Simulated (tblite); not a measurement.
# Energy and gradient calculation, with input and output: C3H8AlCl (charge −1)

System: C3H8AlCl, charge −1, multiplicity 2.
Method: GFN1-xTB, R-SCC (tblite 0.8.0).

The geometry is that of the parent species in another charge or spin state. The geometry: force field.

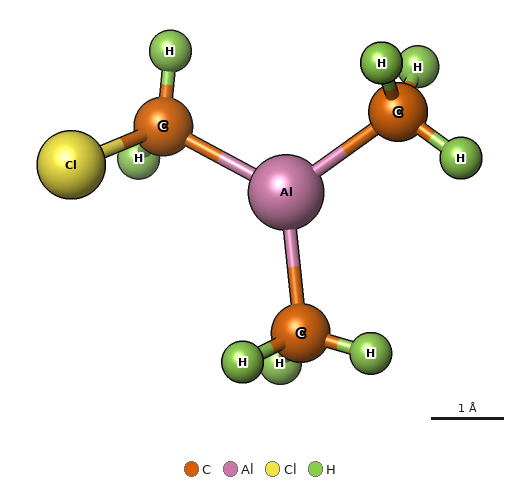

Figure 1. The structure as given in the input (ball-and-stick view, seen at a tilt). Sticks mark near contacts. Bond lengths as drawn: Al–C 1.96 to 2.00 Å, C–Cl 1.78 Å and C–H 1.05 to 1.20 Å.

Input (run.py):
```python
# GFN1-xTB energy and gradient with ASE
import json
import numpy as np
from ase.io.zmatrix import parse_zmatrix
from tblite.ase import TBLite
from ase.units import Debye

system = parse_zmatrix("""
C
Al 1 1.966794
C 2 1.960956 1 118.12519
C 2 2.00167 3 117.9261 1 179.49244
Cl 4 1.779424 2 108.45817 3 -123.32743
H 1 1.161894 2 108.14186 3 124.01687
H 1 1.061676 6 111.06301 2 123.46213
H 1 1.118965 7 113.10413 6 -117.5809
H 3 1.068609 2 112.22447 1 121.58808
H 3 1.149341 9 107.37428 2 -121.12847
H 3 1.127512 9 110.34611 10 -115.1625
H 4 1.051386 5 111.33105 2 -123.69428
H 4 1.198287 12 113.39233 5 116.6307
""")
start = system.get_positions()

system.calc = TBLite(method="GFN1-xTB", charge=-1, multiplicity=2, verbosity=0)
print(f"Potential energy: {system.get_potential_energy():.6f} eV")
print(f"Dipole: {np.linalg.norm(system.get_dipole_moment()) / Debye:.4f} D")
for a, q in zip(system, system.get_charges()):
    print(f"{a.symbol}{a.index + 1} {q:+.4f}")
print("Forces (eV/angstrom):")
for a, F in zip(system, system.get_forces()):
    print(f"{a.symbol:<2} {F[0]:11.6f} {F[1]:11.6f} {F[2]:11.6f}")
json.dump(dict(energy=system.get_potential_energy(), forces=system.get_forces().tolist(), dipole=system.get_dipole_moment().tolist(), charges=system.get_charges().tolist(),
               symbols=system.get_chemical_symbols(), start=start.tolist(), final=system.positions.tolist()), open("results.json", "w"))
```

Machine: 1 thread of AMD EPYC (Zen 3), 189 GiB of memory available, shared host.

Run as:
```bash
python run.py
```

What the program printed:
```
Potential energy: -442.453666 eV
Dipole: 10.6396 D
C1 -0.2706
Al2 +0.0526
C3 -0.2820
C4 -0.0838
Cl5 -0.3382
H6 -0.0037
H7 +0.0049
H8 -0.0078
H9 -0.0041
H10 -0.0092
H11 -0.0054
H12 -0.0117
H13 -0.0412
Forces (eV/angstrom):
C    -2.344730   -2.345062   -0.954127
Al    0.201735   -0.497285    0.760305
C     0.741808    2.929279   -2.038818
C    -1.147436   -2.009432    2.631822
Cl   -0.119726   -1.358886   -1.820898
H     0.201798    1.015497    1.120653
H    -0.802471    0.760263    0.039475
H    -0.085672    0.576525   -0.386527
H     0.525870    0.332021    0.703523
H    -0.595479    0.029455    0.996667
H     0.734020   -0.383458    0.154389
H     1.486484   -0.350946    0.224459
H     1.203800    1.302029   -1.430921
```

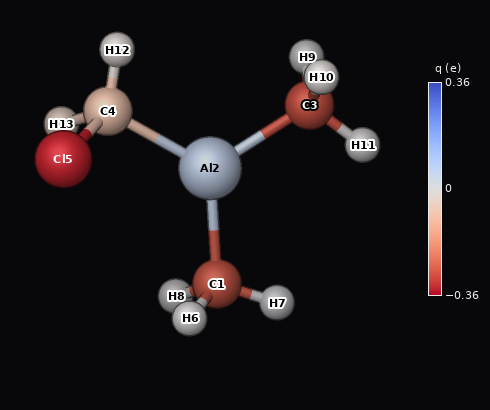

Figure 2. Mulliken charges, as the colour of each atom (ball-and-stick view, seen at a tilt; atoms are numbered from 1 in the order of the input). By element: C −0.28 to −0.08, Al +0.05, Cl −0.34 and H −0.04 to 0.00 e.

Results in brief:

| quantity | value |
| --- | --- |
| outcome | converged |
| total energy | −16.259872 hartree |
| largest force | 3.645 eV/Å |
| wall time | 1.3 s |
| peak memory | 0.11 GiB |
